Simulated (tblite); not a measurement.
```xyz
17
charge 0, multiplicity 2
N     4.2938   -1.5669    0.4350
C     3.6785   -0.5995    0.4356
Si    2.6345    0.9476    0.3976
Si    0.7580    0.5429   -0.8988
C    -0.7169    0.0021    0.1767
C    -1.9663   -0.3225   -0.6595
C    -3.1293   -0.7405    0.1252
N    -3.2686   -0.8597    1.3482
H     2.3999    1.2352    1.8182
H     3.5603    1.9589   -0.1247
H     0.3557    1.7530   -1.6353
H     0.9876   -0.5007   -1.9088
H    -0.4589   -0.8810    0.7642
H    -0.9764    0.7821    0.8952
H    -2.2634    0.5508   -1.2475
H    -1.7433   -1.1239   -1.3695
H    -4.1525   -1.1660    1.7372
```

Work out the structure from the coordinates.

Formula C₄H₉N₂Si₂. SMILES: `[H]/N=[C]/CC[SiH2][SiH2]C#N`. It has no ring. Among its groups: nitrile, Si–H bond. This geometry has C1 symmetry. It is an open-shell species. Coordination: 1 C linear; 2 Si tetrahedral; 2 C tetrahedral; 1 C bent; 1 N bent.

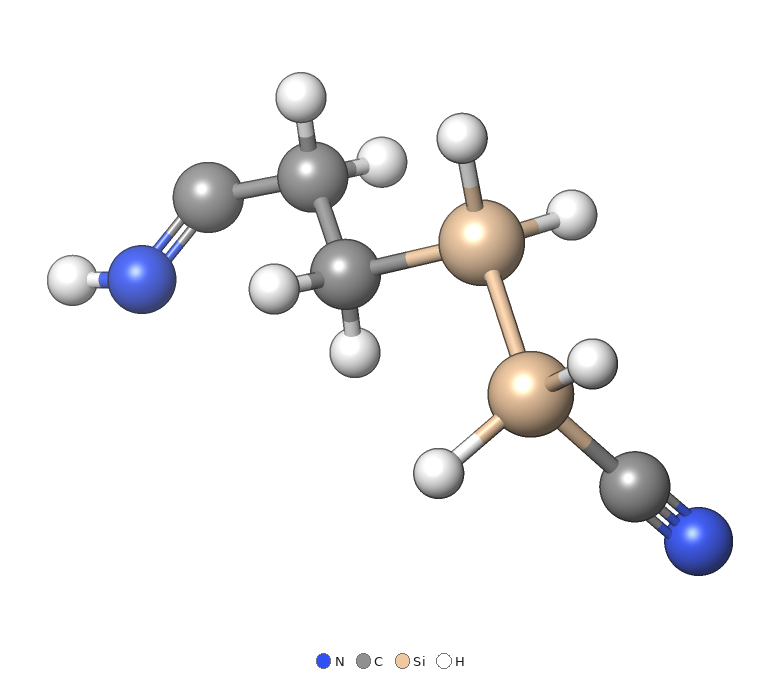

(Drawn from a calculation with tblite.)

The GFN2-xTB harmonic vibrations run behind this (17 atoms in its input) took 0.75 s on one thread of Arm Neoverse V1, with a peak memory of 0.18 GiB. The host was shared with other jobs.
